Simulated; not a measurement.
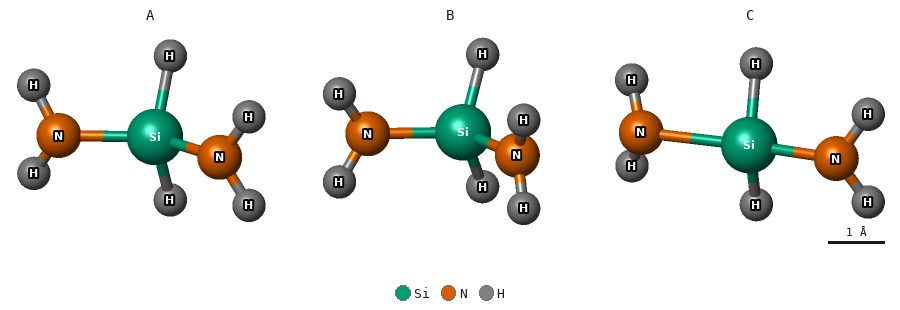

3 geometries from one relaxation of SiN$_{2}$H$_{6}$, in shuffled order. The picture is a ball-and-stick view, seen at a tilt.

All numbers below come from an electronic-structure code, RKS PBE0-D4/def2-TZVP. Set-up: force threshold 0.005 eV/Å; at most 200 steps.

> Put them in the order of the run, from the start to the converged end.

C, A, B. They are steps 0, 4, 11, at +299.4 kJ/mol, +47.0 kJ/mol relative to the last. Over 11 geometry steps the energy falls by 299.4 kJ/mol. The largest force component goes from 2.7 to 0.0015 eV/Å. The largest moves after the best rigid fit, 0.97 Å, are those of H atoms. Largest moves by element: H 0.97 Å, Si 0.83 Å, N 0.48 Å. Some distances before and after: N–Si 2.098 → 1.718 Å, N–Si 1.771 → 1.718 Å, H–Si 1.493 → 1.484 Å. Bond angles that change, for instance: N–Si–N 174.3° → 121.8°, N–Si–H 84.8° → 105.3°, H–Si–H 125.3° → 114.2°.

The PBE0-D4/def2-TZVP relaxation behind this (9 atoms in its input) took 26 s of wall time on 5 threads of AMD EPYC 7R13. The host was shared, so the time is rough. The program was a development build.
